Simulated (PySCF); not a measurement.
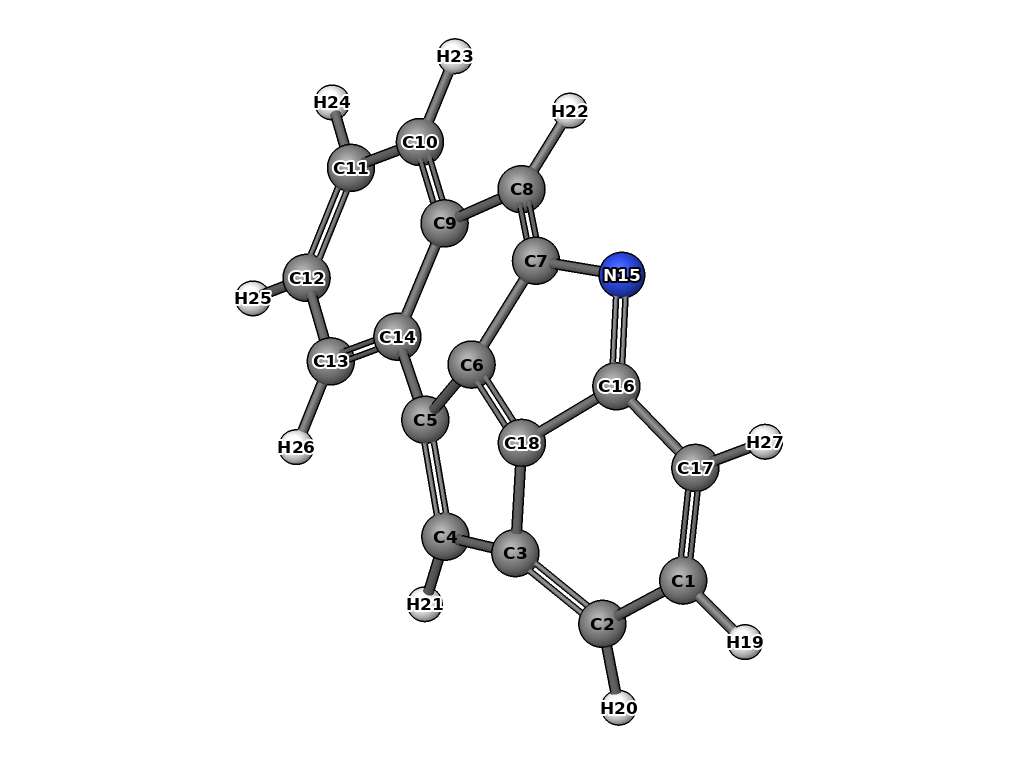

The questions are on isotropic NMR shieldings of the C atoms. Computed geometry: GFN2-xTB optimisation. No frequency run is at hand to confirm it as a minimum. Method: GIAO KT3/pcSseg-1 NMR shielding, non-relativistic, gas phase (PySCF 2.14.0).

Which C atom is the most shielded (lowest chemical shift)?

Answer. C4 (73.1 ppm).

Which C atom is the least shielded (highest chemical shift)?

Answer. C16 (18.4 ppm).

How wide is the range of C shifts?

Answer. 54.7 ppm.

Give the isotropic NMR shieldings of the C atoms atom by atom.

| atom | σ (ppm) |
| --- | --- |
| C1 | 53.8 |
| C2 | 56.8 |
| C3 | 40.1 |
| C4 | 73.1 |
| C5 | 51.4 |
| C6 | 22.8 |
| C7 | 33.8 |
| C8 | 42.6 |
| C9 | 49.8 |
| C10 | 54.6 |
| C11 | 63.5 |
| C12 | 57.2 |
| C13 | 64.2 |
| C14 | 53.1 |
| C16 | 18.4 |
| C17 | 53.3 |
| C18 | 41.7 |

Time and hardware: the KT3/pcSseg-1 NMR shielding run behind this (27 atoms in its input) took 33 s (wall time) on one thread of Arm Neoverse V1, with a peak memory of 0.63 GiB. The host was shared with other jobs.
